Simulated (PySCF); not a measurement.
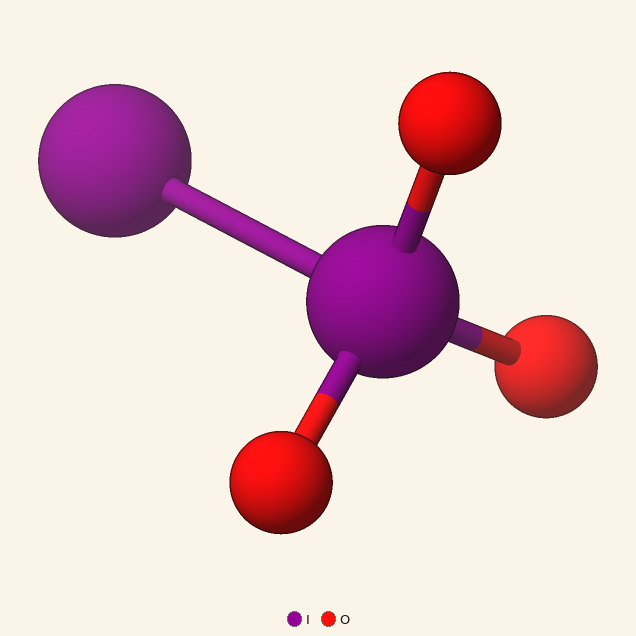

Computed geometry: PBE0/def2-SVP with core potentials optimisation. Method: RKS-based PBE0, I def2-SVP with ECP28, O def2-SVP; scalar-relativistic core potentials; density fitting (PySCF 2.14.0).

What does the calculation give?

The species is I₂O₃.
- dipole moment: 2.80 D
- HOMO energy (Kohn–Sham orbital): −9.00 eV
- LUMO energy (Kohn–Sham orbital): −5.23 eV
- HOMO–LUMO gap: 3.77 eV
- mean static polarisability: 69.7 bohr³

Timing: the PySCF run behind this (5 atoms in its input) needed 44 s on 4 threads (processor not recorded).
